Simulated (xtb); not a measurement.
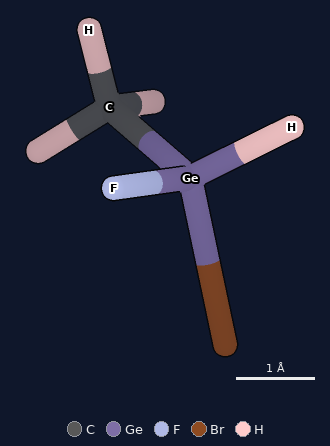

**Figure 1.** The structure as given in the input (stick view, seen at a tilt). Sticks mark near contacts. Bond lengths as drawn: Br–Ge 2.30 Å, C–Ge 1.93 Å, C–H 1.09 Å, F–Ge 1.74 Å and Ge–H 1.53 Å.

**Geometry relaxation, with input and output: CH4BrFGe (part 1 of 4)**

CH4BrFGe, computed with GFN1-xTB (xtb 6.7.1).

The geometry comes from this level: PBE0-D4/def2-TZVP.

**The input (geom.xyz)**
```
8
start
C     -0.256000     1.027900     0.186600
Ge     0.350200    -0.747900    -0.256500
F      1.380100    -1.282600     1.035300
Br    -1.424000    -2.207100    -0.294000
H     -0.941100     1.389200    -0.580700
H     -0.772400     0.999700     1.145900
H      0.601300     1.699100     0.255000
H      1.154000    -0.935200    -1.547500
```

**File xcontrol**
```
$chrg 0
$spin 0
$end
```

Hardware: 1 thread of Intel Xeon @ 2.90GHz (Ice Lake), 64 GiB of memory available, shared host.

Launch command:
```bash
xtb geom.xyz --input xcontrol --gfn 1 --ohess vtight > xtb.out
```

**Log**
```
* xtb version 6.7.1
   ID    Z sym.   atoms
    1    6 C      1
    2   32 Ge     2
    3    9 F      3
    4   35 Br     4
    5    1 H      5-8

           -------------------------------------------------
          |                Calculation Setup                |
           -------------------------------------------------

          program call               : xtb geom.xyz --input xcontrol --gfn 1 --ohess vtight
          coordinate file            : geom.xyz
          omp threads                :                     1

           -------------------------------------------------
          |                 G F N 1 - x T B                 |
           -------------------------------------------------

      * Hamiltonian:
        H0-scaling (s, p, d)           1.850000    2.250000    2.000000
        zeta-weighting                 0.000000
      * Dispersion:
        s8                             2.400000
        a1                             0.630000
        a2                             5.000000
        s9                             0.000000
      * Repulsion:
        kExp                           1.500000
        rExp                           1.000000
      * Coulomb:
        alpha                          2.000000
        third order                    atomic
        anisotropic                    false
      * Halogen bond correction:
        rad-scale                      1.300000
        damping                        0.440000

          ...................................................
          :                      SETUP                      :
          :.................................................:
          :  # basis functions                  36          :
          :  # atomic orbitals                  34          :
          :  # shells                           18          :
          :  # electrons                        26          :
          :  # halogen bonds                     0          :
          :  max. iterations                   250          :
          :  Hamiltonian                  GFN1-xTB          :
          :  restarted?                      false          :
          :  GBSA solvation                  false          :
          :  PC potential                    false          :
          :  electronic temp.          300.0000000     K    :
          :  accuracy                    1.0000000          :
          :  -> integral cutoff          0.2500000E+02      :
          :  -> integral neglect         0.1000000E-07      :
          :  -> SCF convergence          0.1000000E-05 Eh   :
          :  -> wf. convergence          0.2000000E-04 e    :
          :  Broyden damping             0.4000000          :
          :  net charge                          0          :
          :  unpaired electrons                  0          :
          ...................................................

 iter      E             dE          RMSdq      gap      omega  full diag
   1    -15.0008473 -0.150008E+02  0.673E+00    5.50       0.0  T
   2    -14.9344577  0.663896E-01  0.444E+00    5.47       1.0  T
   3    -14.6417399  0.292718E+00  0.515E+00    5.31       1.0  T
   4    -15.0534506 -0.411711E+00  0.161E+00    6.21       1.0  T
   5    -15.1100077 -0.565571E-01  0.507E-01    6.08       1.0  T
   6    -15.1140211 -0.401341E-02  0.192E-01    6.11       1.0  T
   7    -15.1144754 -0.454333E-03  0.427E-02    6.11       1.0  T
   8    -15.1144912 -0.157812E-04  0.185E-02    6.11       1.9  T
   9    -15.1144966 -0.534845E-05  0.589E-03    6.11       6.0  T
  10    -15.1144973 -0.698358E-06  0.731E-04    6.11      48.4  T
  11    -15.1144973 -0.104902E-07  0.994E-05    6.11     355.6  T
  12    -15.1144973 -0.146015E-09  0.249E-05    6.11    1417.2  T

   *** convergence criteria satisfied after 12 iterations ***

         #    Occupation            Energy/Eh            Energy/eV
      -------------------------------------------------------------
         1        2.0000           -0.7820772             -21.2814
       ...           ...                  ...                  ...
         7        2.0000           -0.5037352             -13.7073
         8        2.0000           -0.5022455             -13.6668
         9        2.0000           -0.4982011             -13.5567
        10        2.0000           -0.4742143             -12.9040
        11        2.0000           -0.4677335             -12.7277
        12        2.0000           -0.4643027             -12.6343
        13        2.0000           -0.4481736             -12.1954 (HOMO)
        14                         -0.2237411              -6.0883 (LUMO)
        15                         -0.1830077              -4.9799
        16                         -0.1698264              -4.6212
        17                         -0.1508062              -4.1036
        18                         -0.1398914              -3.8066
       ...                                ...                  ...
        34                          0.5157140              14.0333
      -------------------------------------------------------------
                  HL-Gap            0.2244325 Eh            6.1071 eV
             Fermi-level           -0.3359573 Eh           -9.1419 eV

 SCC (total)                   0 d,  0 h,  0 min,  0.007 sec
 SCC setup                      ...        0 min,  0.000 sec (  0.821%)
 Dispersion                     ...        0 min,  0.000 sec (  0.311%)
 classical contributions        ...        0 min,  0.000 sec (  0.151%)
 integral evaluation            ...        0 min,  0.002 sec ( 24.198%)
 iterations                     ...        0 min,  0.002 sec ( 31.611%)
 molecular gradient             ...        0 min,  0.003 sec ( 41.425%)
 printout                       ...        0 min,  0.000 sec (  1.365%)

         :::::::::::::::::::::::::::::::::::::::::::::::::::::
         ::                     SUMMARY                     ::
         :::::::::::::::::::::::::::::::::::::::::::::::::::::
         :: total energy             -15.038912467526 Eh    ::
         :: gradient norm              0.032037629008 Eh/a0 ::
         :: HOMO-LUMO gap              6.107120382240 eV    ::
         ::.................................................::
         :: SCC energy               -15.114497278493 Eh    ::
         :: -> electrostatic           0.035539480773 Eh    ::
         :: repulsion energy           0.078064975184 Eh    ::
         :: dispersion energy         -0.002480164218 Eh    ::
         :: halogen bond corr.         0.000000000000 Eh    ::
         :: add. restraining           0.000000000000 Eh    ::
         :: total charge              -0.000000000000 e     ::
         :::::::::::::::::::::::::::::::::::::::::::::::::::::

      -----------------------------------------------------------
     |                   =====================                   |
     |                        A N C O P T                        |
     |                   =====================                   |
     |               Approximate Normal Coordinate               |
     |                Rational Function Optimizer                |
      -----------------------------------------------------------
      -----------------------------------------------------------
     |                   =====================                   |
     |                        A N C O P T                        |
     |                   =====================                   |
     |               Approximate Normal Coordinate               |
     |                Rational Function Optimizer                |
      -----------------------------------------------------------

          ...................................................
          :                      SETUP                      :
          :.................................................:
          :   optimization level         verytight          :
          :   max. optcycles                   200          :
          :   ANC micro-cycles                  20          :
          :   degrees of freedom                18          :
          :.................................................:
          :   RF solver                   davidson          :
          :   write xtbopt.log                true          :
          :   linear?                        false          :
          :   energy convergence         0.1000000E-06 Eh   :
          :   grad. convergence          0.2000000E-03 Eh/α :
          :   maxmium RF displ.          1.0000000          :
          :   Hlow (freq-cutoff)         0.1000000E-01      :
          :   Hmax (freq-cutoff)         5.0000000          :
          :   S6 in model hess.         20.0000000          :
          ...................................................

generating ANC from exact Hessian ...
Using Lindh-Hessian (1995)
 Shifting diagonal of input Hessian by    7.7931551967945637E-003
 Lowest  eigenvalues of input Hessian
    0.000000    0.000000    0.000000    0.000000    0.000000    0.000000
    0.010000    0.010991    0.013446    0.017567    0.022091    0.031130
    0.039612    0.043985    0.079439    0.126917    0.127695    0.133138
 Highest eigenvalues
    0.295950    0.435137    0.822085    1.050643    1.083025    1.092866

........................................................................
.............................. CYCLE    1 ..............................
........................................................................

 iter      E             dE          RMSdq      gap      omega  full diag
   1    -15.1144973 -0.151145E+02  0.275E-05    6.11       0.0  T
   2    -15.1144973  0.301341E-10  0.380E-05    6.11     930.9  T
   3    -15.1144973 -0.426699E-10  0.917E-06    6.11    3855.5  T
     SCC iter.                  ...        0 min,  0.001 sec
     gradient                   ...        0 min,  0.003 sec
 * total energy  :   -15.0389125 Eh     change       -0.8322232E-11 Eh
   gradient norm :     0.0320362 Eh/α   predicted     0.0000000E+00 (-100.00%)
   displ. norm   :     0.2779403 α      lambda       -0.4147850E-02
   maximum displ.:     0.1602442 α      in ANC's #2, #4, #3, ...

........................................................................
.............................. CYCLE    2 ..............................
........................................................................

 iter      E             dE          RMSdq      gap      omega  full diag
   1    -15.1156375 -0.151156E+02  0.145E-01    6.01       0.0  T
   2    -15.1154455  0.192082E-03  0.133E-01    6.02       1.0  T
   3    -15.1157730 -0.327546E-03  0.627E-02    6.03       1.0  T
   4    -15.1158834 -0.110339E-03  0.145E-02    6.03       2.4  T
   5    -15.1158867 -0.331905E-05  0.489E-03    6.03       7.2  T
   6    -15.1158869 -0.267581E-06  0.750E-04    6.03      47.2  T
   7    -15.1158869 -0.121421E-08  0.210E-04    6.03     168.4  T
   8    -15.1158869 -0.362999E-10  0.113E-05    6.03    3124.3  T
   9    -15.1158869 -0.961009E-12  0.106E-06    6.03   33228.4  T
     SCC iter.                  ...        0 min,  0.001 sec
     gradient                   ...        0 min,  0.003 sec
 * total energy  :   -15.0404289 Eh     change       -0.1516421E-02 Eh
   gradient norm :     0.0142477 Eh/α   predicted    -0.2234137E-02 (  47.33%)
   displ. norm   :     0.1490214 α      lambda       -0.1516970E-02
   maximum displ.:     0.0737900 α      in ANC's #3, #12, #2, ...

........................................................................
.............................. CYCLE    3 ..............................
........................................................................

 iter      E             dE          RMSdq      gap      omega  full diag
   1    -15.1210559 -0.151211E+02  0.121E-01    6.30       0.0  T
   2    -15.1211376 -0.817044E-04  0.618E-02    6.26       1.0  T
   3    -15.1211490 -0.114754E-04  0.596E-02    6.27       1.0  T
   4    -15.1212250 -0.759920E-04  0.143E-02    6.27       2.5  T
   5    -15.1212252 -0.199840E-06  0.431E-03    6.27       8.2  T
   6    -15.1212253 -0.228030E-07  0.506E-04    6.27      69.8  T
   7    -15.1212253 -0.476458E-09  0.119E-04    6.27     297.1  T
   8    -15.1212253 -0.967884E-10  0.214E-05    6.27    1648.5  T
     SCC iter.                  ...        0 min,  0.001 sec
     gradient                   ...        0 min,  0.003 sec
 * total energy  :   -15.0407631 Eh     change       -0.3342027E-03 Eh
   gradient norm :     0.0117577 Eh/α   predicted    -0.7753292E-03 ( 131.99%)
   displ. norm   :     0.0761375 α      lambda       -0.5254309E-03
   maximum displ.:     0.0363403 α      in ANC's #5, #2, #4, ...

........................................................................
.............................. CYCLE    4 ..............................
........................................................................

 iter      E             dE          RMSdq      gap      omega  full diag
   1    -15.1188420 -0.151188E+02  0.626E-02    6.16       0.0  T
   2    -15.1188531 -0.111093E-04  0.411E-02    6.18       1.0  T
   3    -15.1188739 -0.207705E-04  0.323E-02    6.18       1.1  T
   4    -15.1188974 -0.235219E-04  0.760E-03    6.17       4.7  T
   5    -15.1188977 -0.255028E-06  0.191E-03    6.17      18.5  T
   6    -15.1188977 -0.269324E-09  0.247E-04    6.17     143.3  T
   7    -15.1188977 -0.253001E-09  0.403E-05    6.17     876.8  T
   8    -15.1188977 -0.332356E-11  0.116E-05    6.17    3053.4  T
     SCC iter.                  ...        0 min,  0.001 sec
     gradient                   ...        0 min,  0.003 sec
 * total energy  :   -15.0409785 Eh     change       -0.2153752E-03 Eh
   gradient norm :     0.0020915 Eh/α   predicted    -0.2642370E-03 (  22.69%)
   displ. norm   :     0.0486710 α      lambda       -0.5583047E-04
   maximum displ.:     0.0279913 α      in ANC's #4, #2, #3, ...

........................................................................
.............................. CYCLE    5 ..............................
........................................................................

 iter      E             dE          RMSdq      gap      omega  full diag
   1    -15.1189929 -0.151190E+02  0.153E-02    6.19       0.0  T
   2    -15.1189881  0.483557E-05  0.185E-02    6.18       1.9  T
   3    -15.1189969 -0.878467E-05  0.471E-03    6.18       7.5  T
   4    -15.1189975 -0.562855E-06  0.102E-03    6.18      34.6  T
   5    -15.1189975 -0.471628E-08  0.428E-04    6.18      82.6  T
   6    -15.1189975 -0.394753E-09  0.889E-05    6.18     397.7  T
   7    -15.1189975 -0.146585E-10  0.229E-05    6.18    1542.9  T
     SCC iter.                  ...        0 min,  0.001 sec
     gradient                   ...        0 min,  0.003 sec
 * total energy  :   -15.0409970 Eh     change       -0.1856536E-04 Eh
   gradient norm :     0.0017752 Eh/α   predicted    -0.2798062E-04 (  50.71%)
   displ. norm   :     0.0269959 α      lambda       -0.1426756E-04
   maximum displ.:     0.0142388 α      in ANC's #1, #2, #5, ...

........................................................................
.............................. CYCLE    6 ..............................
........................................................................
```

Timing: the xtb run behind this (8 atoms in its input) took 0.41 s on one thread of Intel Xeon Platinum 8375C (Ice Lake). The machine was shared with other jobs.
